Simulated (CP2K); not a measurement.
# C2H7BO2S (SMILES BSC(O)OC): PM6

Aim: the vertical ionisation energy of C2H7BO2S at PM6, from 2 runs. 

Program for the calculation: CP2K 2026.2.

1 further run of the same task is left out (set aside as unsound or not needed).

### Step 1. The structure to begin with

The species is C2H7BO2S (13 atoms), meant as a singlet with charge 0. SMILES: `BSC(O)OC`. Geometry: a rough force-field guess. This is one conformer, not always the lowest.

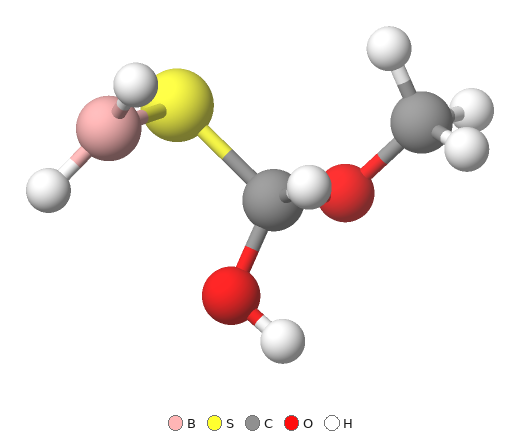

Viewed from a chosen angle; boron pink, sulfur yellow, carbon grey, oxygen red, hydrogen white.

### Step 2. Energy and gradient at PM6

Contents of molecule.xyz:

```xyz
13

B      0.776400    -2.546800     0.248800
S     -0.806100    -1.416800     0.436600
C     -0.152300     0.008700    -0.503000
O      0.057800    -0.339400    -1.843400
O     -1.005600     1.096900    -0.394900
C     -0.712600     1.874800     0.776500
H      1.621800    -2.451500     1.041300
H      0.863600    -3.200500    -0.704100
H      0.908200     0.262500    -0.062100
H      0.454600     0.400500    -2.268300
H     -1.494200     2.647900     0.913000
H      0.292700     2.371900     0.694600
H     -0.783800     1.256900     1.679900
```

Contents of molecule.inp:

```
&GLOBAL
  PROJECT_NAME molecule
  RUN_TYPE ENERGY_FORCE
  PRINT_LEVEL MEDIUM
&END GLOBAL
&FORCE_EVAL
  METHOD Quickstep
  &DFT
    &QS
      METHOD PM6
      EPS_DEFAULT 1.0E-10
      &SE
        &COULOMB
          CUTOFF [angstrom] 50
          RC_RANGE [angstrom] 0
        &END COULOMB
        &EXCHANGE
          CUTOFF [angstrom] 50
          RC_RANGE [angstrom] 0
        &END EXCHANGE
      &END SE
    &END QS
    &POISSON
      PERIODIC NONE
      POISSON_SOLVER ANALYTIC
    &END POISSON
    &SCF
      SCF_GUESS ATOMIC
      EPS_SCF 1.0E-06
      MAX_SCF 150
      &DIAGONALIZATION
        ALGORITHM STANDARD
      &END DIAGONALIZATION
      &MIXING
        METHOD DIRECT_P_MIXING
        ALPHA 0.4
      &END MIXING
    &END SCF
    &PRINT
      &MOMENTS
        PERIODIC F
        REFERENCE COM
        MAX_MOMENT 1
      &END MOMENTS
      &MO ON
        ENERGIES T
        OCCUPATION_NUMBERS T
        NDIGITS 6
        &EACH
          QS_SCF 0
        &END EACH
        ADD_LAST NUMERIC
      &END MO
      &HIRSHFELD OFF
      &END HIRSHFELD
    &END PRINT
  &END DFT
  &SUBSYS
    &CELL
      ABC 15.1 17.8 15.9
      PERIODIC NONE
    &END CELL
    &TOPOLOGY
      COORD_FILE_NAME molecule.xyz
      COORD_FILE_FORMAT XYZ
      &CENTER_COORDINATES
      &END CENTER_COORDINATES
    &END TOPOLOGY
  &END SUBSYS
  &PRINT
    &FORCES ON
    &END FORCES
  &END PRINT
&END FORCE_EVAL
```

Started as:

```sh
$ OMP_NUM_THREADS=1 cp2k.psmp molecule.inp > molecule.out
```

Standard output:

```text
CP2K| version string:                                       CP2K version 2026.2
[...]
 GLOBAL| Method name                                                        CP2K
[...]
 GLOBAL| Run type                                                   ENERGY_FORCE
[...]
                             - Atoms:                                         13
[...]
                             - Spherical basis functions:                     36
[...]
 Number of electrons:                                                         36
[...]
     1 P_Mix/Diag. 0.40E+00    0.0     0.74316165       -34.1923262441 -3.42E+01
[...]
    28 DIIS/Diag.  0.30E-06    0.0     0.00000057       -42.3295600603  1.38E-12
  *** SCF run converged in    28 steps ***
  Core-core repulsion energy [eV]:                           3032.12412442683717
  Core Hamiltonian energy [eV]:                             -1857.27386945270086
  Two-electron integral energy [eV]:                        -4653.39232450807685
  Electronic energy [eV]:                                   -4183.97003170673906
  Total energy [eV]:                                        -1151.84590727990212
  Atomic reference energy [eV]:                              1149.23181226513520
  Heat of formation [kcal/mol]:                               -60.28246790133017
[...]
 SE_DIPOLE| Moment [Debye]         -3.55644286      -1.30579342      -1.60056326
 SE_DIPOLE| Derivative [a.u.]       0.00000000       0.00000000       0.00000000
 ENERGY| Total FORCE_EVAL ( QS ) energy [hartree]            -42.329560060298064
 FORCES| Atomic forces [hartree/bohr]
 FORCES|   Atom     x               y               z               |f|
 FORCES|      1 -2.36699850E-02  2.42697119E-02 -7.75875073E-04   3.39100145E-02
 FORCES|      2  1.95422826E-02 -1.87271269E-02 -7.74889948E-03   2.81540678E-02
 FORCES|      3  4.86767374E-02 -1.11365193E-02  2.36131138E-02   5.52360929E-02
 FORCES|      4 -1.54700286E-02 -1.24245500E-02  1.20884088E-02   2.32340452E-02
 FORCES|      5 -1.39335062E-02  1.10124471E-02 -5.41145038E-03   1.85661084E-02
 FORCES|      6  8.45986464E-03  1.67146999E-02  1.63524242E-02   2.48666902E-02
 FORCES|      7  2.80702188E-03  2.17390274E-03  1.13969520E-02   1.19371580E-02
 FORCES|      8 -4.67345331E-03 -7.89887943E-03 -1.01001429E-02   1.36472103E-02
 FORCES|      9 -1.94374763E-02 -3.09065806E-03 -6.15741873E-03   2.06223533E-02
 FORCES|     10  6.37889300E-03  1.48343990E-02 -2.06617046E-02   2.62231903E-02
 FORCES|     11  1.46650446E-03 -5.79276613E-03 -1.20446767E-02   1.34454829E-02
 FORCES|     12 -1.27920342E-02 -7.22168423E-03 -1.06297562E-03   1.47281628E-02
 FORCES|     13  2.64517957E-03 -2.71297662E-03  5.12244657E-04   3.82356008E-03
[...]
```

It took 0.94 s on 1 thread of Intel Xeon 6975P-C (Granite Rapids), shared host; peak memory 0.19 GiB.

### Step 3. The doublet cation

molecule.xyz is that of step 2.

Contents of qs.inp:

```
&GLOBAL
  PROJECT qs
  RUN_TYPE ENERGY_FORCE
  PRINT_LEVEL MEDIUM
&END GLOBAL

&FORCE_EVAL
  METHOD QUICKSTEP
  &DFT
    CHARGE 1
    MULTIPLICITY 2
    UNRESTRICTED_KOHN_SHAM T
    &QS
      METHOD PM6
      EPS_DEFAULT 1.0E-10
      &SE
        &COULOMB
          CUTOFF [angstrom] 50
          RC_RANGE [angstrom] 0
        &END COULOMB
        &EXCHANGE
          CUTOFF [angstrom] 50
          RC_RANGE [angstrom] 0
        &END EXCHANGE
      &END SE
    &END QS
    &POISSON
      PERIODIC NONE
      POISSON_SOLVER ANALYTIC
    &END POISSON
    &SCF
      SCF_GUESS ATOMIC
      EPS_SCF 1.0E-06
      MAX_SCF 100
      &DIAGONALIZATION
        ALGORITHM STANDARD
      &END DIAGONALIZATION
      &MIXING
        METHOD DIRECT_P_MIXING
        ALPHA 0.4
      &END MIXING
    &END SCF
    &PRINT
      &MOMENTS
        PERIODIC F
        REFERENCE COM
        MAX_MOMENT 1
      &END MOMENTS
      &MO ON
        ENERGIES T
        OCCUPATION_NUMBERS T
        NDIGITS 6
        &EACH
          QS_SCF 0
        &END EACH
        ADD_LAST NUMERIC
      &END MO
      &HIRSHFELD OFF
      &END HIRSHFELD
    &END PRINT
  &END DFT
  &SUBSYS
    &CELL
      ABC [angstrom] 15.1 17.8 15.9
      PERIODIC NONE
    &END CELL
    &TOPOLOGY
      COORD_FILE_NAME molecule.xyz
      COORD_FILE_FORMAT XYZ
      &CENTER_COORDINATES
      &END CENTER_COORDINATES
    &END TOPOLOGY
  &END SUBSYS
  &PRINT
    &FORCES ON
    &END FORCES
  &END PRINT
&END FORCE_EVAL
```

Started as:

```sh
$ OMP_NUM_THREADS=1 cp2k.psmp qs.inp > qs.out
```

Standard output:

```text
CP2K| version string:                                       CP2K version 2026.2
[...]
 GLOBAL| Method name                                                        CP2K
[...]
 GLOBAL| Run type                                                   ENERGY_FORCE
[...]
                             - Atoms:                                         13
[...]
                             - Spherical basis functions:                     36
[...]
 Number of electrons:                                                         18
[...]
     1 P_Mix/Diag. 0.40E+00    0.0     0.36479240       -33.8050546297 -3.38E+01
[...]
    34 DIIS/Diag.  0.16E-06    0.0     0.00000059       -42.0137871598 -9.42E-12
  *** SCF run converged in    34 steps ***
  Core-core repulsion energy [eV]:                           3032.12412442683717
  Core Hamiltonian energy [eV]:                             -1823.38734863824834
  Two-electron integral energy [eV]:                        -4703.98013092553083
  Electronic energy [eV]:                                   -4175.37741410101444
  Total energy [eV]:                                        -1143.25328967417659
  Atomic reference energy [eV]:                              1149.23181226513520
  Heat of formation [kcal/mol]:                               137.86801709614502
[...]
 SE_DIPOLE| Moment [Debye]         -2.94958717       2.67312857      -3.44281527
 SE_DIPOLE| Derivative [a.u.]       0.00000000       0.00000000       0.00000000
 ENERGY| Total FORCE_EVAL ( QS ) energy [hartree]            -42.013787159845293
 FORCES| Atomic forces [hartree/bohr]
 FORCES|   Atom     x               y               z               |f|
 FORCES|      1 -1.96518133E-02  1.65958701E-02 -1.63588713E-04   2.57224305E-02
 FORCES|      2  1.89262737E-02 -2.47724188E-02 -8.68103284E-03   3.23610399E-02
 FORCES|      3  4.28664454E-02  1.53723455E-02  7.10920415E-03   4.60910179E-02
 FORCES|      4 -2.05422113E-02 -2.39608017E-02  2.49865643E-02   4.02545756E-02
 FORCES|      5 -9.79359979E-03 -4.03373674E-03 -7.47495127E-03   1.29638160E-02
 FORCES|      6  1.22536373E-02  1.29178783E-02  2.06832075E-02   2.72913590E-02
 FORCES|      7  1.81507898E-03  6.06869446E-03  1.34248222E-02   1.48441711E-02
 FORCES|      8 -8.14927602E-03 -7.49022805E-03 -1.24455656E-02   1.66555191E-02
 FORCES|      9 -1.57409483E-02 -4.42305627E-03 -1.44530858E-03   1.64143168E-02
 FORCES|     10  9.04200422E-03  2.11804435E-02 -2.43222644E-02   3.34953963E-02
 FORCES|     11 -6.03763898E-04 -2.69367731E-03 -1.18365834E-02   1.21542229E-02
 FORCES|     12 -1.20898230E-02 -4.61460994E-03 -1.12483609E-03   1.29893688E-02
 FORCES|     13  1.66799614E-03 -1.46702998E-04  1.29033273E-03   2.11392796E-03
[...]
```

Wall time 0.97 s (1 thread of Intel Xeon 6975P-C (Granite Rapids), shared host); peak memory 0.18 GiB.

### Step 4. Results

At PM6:

| quantity | value |
| --- | --- |
| singlet C2H7BO2S: total energy | -42.32956 Eh |
| singlet C2H7BO2S: dipole moment | 4.11 D |
| singlet C2H7BO2S: HOMO energy | -8.98 eV |
| singlet C2H7BO2S: heat of formation at this unrelaxed shape | -60.3 kcal/mol |
| singlet C2H7BO2S: largest force on an atom | 2.840 eV/Å |
| doublet cation: total energy | -42.01379 Eh |
| doublet cation: HOMO energy (highest over α and β) | -15.06 eV |
| doublet cation: heat of formation at this unrelaxed shape | 137.9 kcal/mol |
| doublet cation: largest force on an atom | 2.370 eV/Å |
| vertical ionisation energy (to the doublet cation) | 8.593 eV |

What this shows: The vertical ionisation energy comes to 8.59 eV (198 kcal/mol). The largest force (singlet C2H7BO2S) is 2.84 eV/Å: the shape isn't a stationary point for this species at this level.
